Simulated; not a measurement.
# Charge states of Se_N in BN

Se on an N site (Se_N) in BN (P6₃mc), in a supercell of 128 atoms. The total energies were computed with r²SCAN. Formation energies are given with chemical potentials of the pure elements. For N that is the N-rich limit. Other conditions shift all charge states alike, by an amount that depends on the compounds of Se too. Each straight piece belongs to one charge state, whose charge is the slope; dots mark the transition levels.

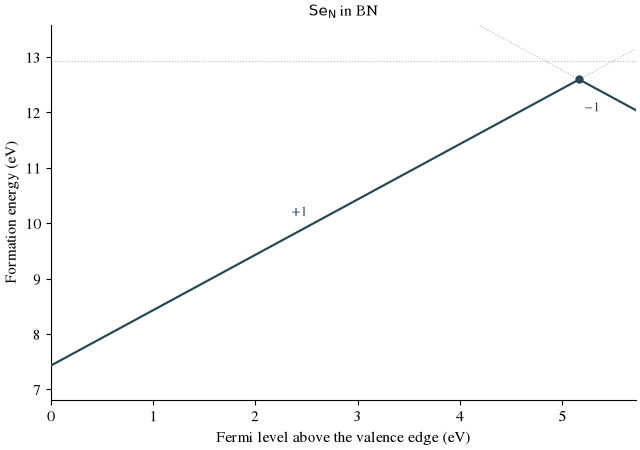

From the valence edge to the conduction edge the lowest charge state goes +1 → −1. The transition level is ε(+1/−1) = 5.17 eV above the valence edge. 0 is never the lowest state: the defect goes from +1 straight to −1, which is called negative-U behaviour.

Charge states from +1 to −1 were run. Charged states carry corrections for the periodic images and the potential's zero, of up to 0.57 eV. The gap is 5.72 eV in r²SCAN, as a rule still less than the measured one. The chemical potential of Se is that of the pure element; where a compound with the host's elements holds it more firmly, the true limit is lower, which raises all these energies alike and leaves the levels alone.

Wall times in the study that this comes from, which may hold more runs than are used here, all on 4 threads of Arm Neoverse V2, shared host:

| run | level | formula | atoms | charge | k-mesh | cutoff | runs | wall time |
| --- | --- | --- | --- | --- | --- | --- | --- | --- |
| relaxation of atoms | r2SCAN | B64SeN63 | 128 | -1 | 1×1×1 | 500 eV | 1 | 9.7 min |
| relaxation of atoms | r2SCAN, spin-polarised | B64SeN63 | 128 | 0 | 1×1×1 | 500 eV | 1 | 16 min |
| relaxation of atoms | r2SCAN | B64SeN63 | 128 | +1 | 1×1×1 | 500 eV | 1 | 2.8 min |
| relaxation of atoms | r2SCAN | BN | 16 | 0 | 2×2×2 | 500 eV | 1 | 3.5 s |
| SCF and bands | r2SCAN | BN | 4 | 0 | 12×12×7 | 500 eV | 2 | 4.2 to 4.3 s each |
| SCF, from a saved state | r2SCAN | B64SeN63 | 128 | -1 | 2×2×2 | 500 eV | 1 | 3.2 min |
| SCF, from a saved state | r2SCAN, spin-polarised | B64SeN63 | 128 | 0 | 2×2×2 | 500 eV | 2 | 6.6 to 7.2 min each |
| SCF and fields at the nuclei, from a saved state | r2SCAN, spin-polarised | B64SeN63 | 128 | 0 | 2×2×2 | 500 eV | 1 | 7.3 min |
| SCF, from a saved state | r2SCAN | B64SeN63 | 128 | +1 | 2×2×2 | 500 eV | 1 | 3.1 min |
| SCF | r2SCAN | BN | 16 | 0 | 4×4×4 | 500 eV | 1 | 4.7 s |
| place-levels (post-processing) | r2SCAN | B64SeN63 | 128 | 0 | – | – | 1 | 0.39 s |

Each time is that of one step. Some steps read the files of earlier runs, which need not all be listed here.
